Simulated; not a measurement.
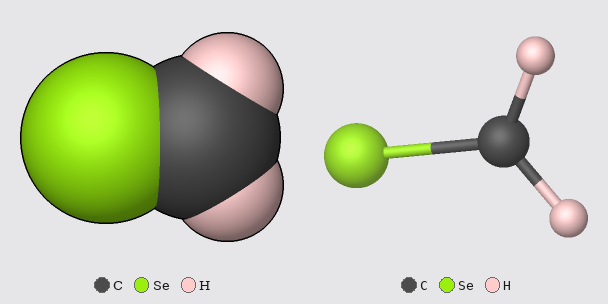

Both panels show the same species.

The geometry was computed by an optimisation with PBE0-D4/def2-TZVP. No frequency run is at hand to confirm it as a minimum.

Describe the molecule.

Formula CH2Se. As SMILES it reads `C=[Se]`. This geometry has C2v symmetry. All atoms lie on one plane. Coordination: 1 C trigonal planar.

More results for the same structure follow; atom numbers are the same in all pictures, views and colours differ.

### Dipole moment

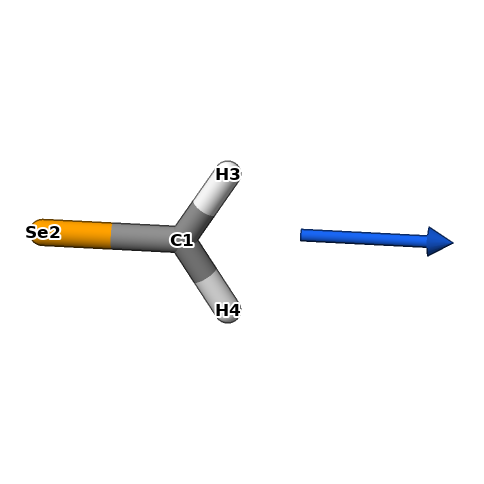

The arrow beside the molecule shows the direction of the dipole moment, from the negative to the positive end (its length means nothing). No frequency run is at hand to confirm it as a minimum. Method: RKS PBE0-D4/def2-TZVP.

Question: How large is the dipole moment?

Answer: 1.56 D; it points from the side of Se2 to the side of H3, H4 (the outermost atoms at the two ends).

### Charges

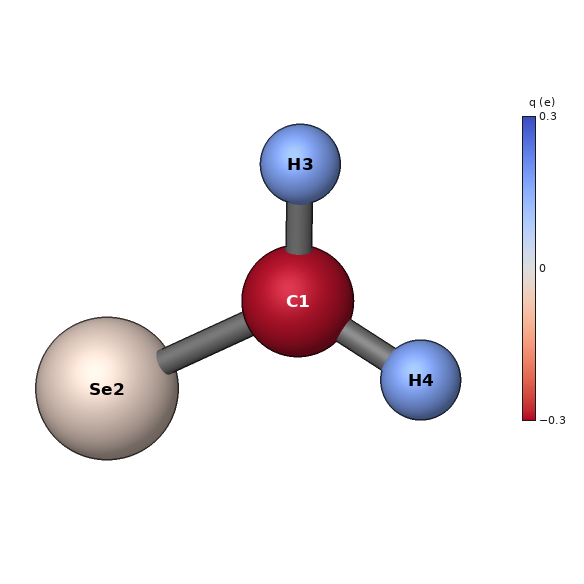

Atoms are coloured by their Mulliken charges. No frequency run is at hand to confirm it as a minimum. Properties computed with RKS PBE0-D4/def2-TZVP.

List the Mulliken charges.

```csv
atom,value (e)
C1,−0.29
Se2,−0.03
H3,0.16
H4,0.16
```

### Electronic properties

No frequency run is at hand to confirm it as a minimum. Level of theory: RKS PBE0-D4/def2-TZVPP.

Predict the main results.

- HOMO energy (Kohn–Sham orbital): −6.43 eV
- LUMO energy (Kohn–Sham orbital): −2.78 eV
- HOMO–LUMO gap: 3.65 eV

Mulliken values depend strongly on the basis set and can even reverse the polarity of a bond.

Wall time of the runs with 4 atoms in the input: PBE0-D4/def2-TZVPP, 1.1 s; PBE0-D4/def2-TZVP relaxation, 7.5 s. They ran on 2 threads of Arm Neoverse V1. Launch command: `dft run in.yaml --threads 2 --pin off --events-out ev --progress --plain --max-ram 4352MiB`. This isn't a like-for-like benchmark. The hosts were shared with other jobs. The program was a development build.
